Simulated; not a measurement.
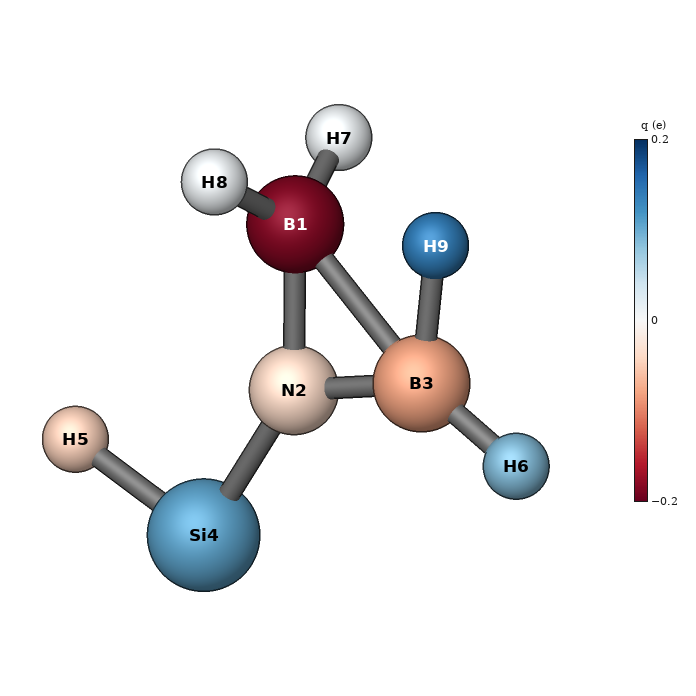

Atoms are coloured by their Mulliken charges. The computed structure is the end point of a PBE0-D4/def2-TZVP optimisation. No frequency run is at hand to confirm it as a minimum. Level of theory: RKS PBE0-D4/def2-TZVP.

### Which atom carries the highest charge (most positive or least negative)?

H9 (0.14 e).

### And the lowest?

B1 (−0.18 e).

List the Mulliken charges.

```json
{"atom": "B1", "value (e)": "−0.18"}
{"atom": "N2", "value (e)": "−0.04"}
{"atom": "B3", "value (e)": "−0.08"}
{"atom": "Si4", "value (e)": "0.11"}
{"atom": "H5", "value (e)": "−0.05"}
{"atom": "H6", "value (e)": "0.09"}
{"atom": "H7", "value (e)": "0.01"}
{"atom": "H8", "value (e)": "0.01"}
{"atom": "H9", "value (e)": "0.14"}
```

Mulliken values depend strongly on the basis set and can even reverse the polarity of a bond.

The PBE0-D4/def2-TZVP run behind this (9 atoms in its input) took 34 s (wall time) on 2 threads of Arm Neoverse V2. The host was shared, so the time is rough. The program was a development build.
